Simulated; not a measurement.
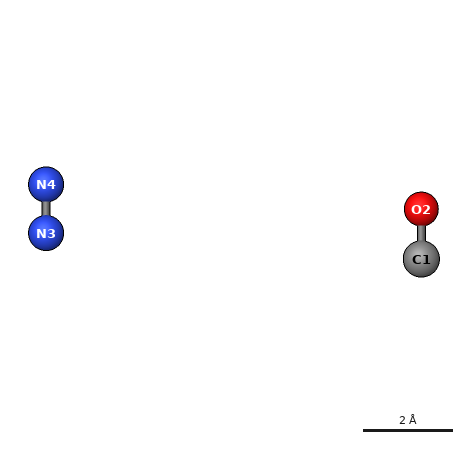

Simulated data, not a measurement (program: the program).

The species has charge +1 and is a spin doublet. Geometry: a fixed input geometry, not necessarily a minimum.

Which atoms are bonded, and how long are the bonds?

| bond | length (Å) |
| --- | --- |
| C1–O2 | 1.128 |
| N3–N4 | 1.098 |
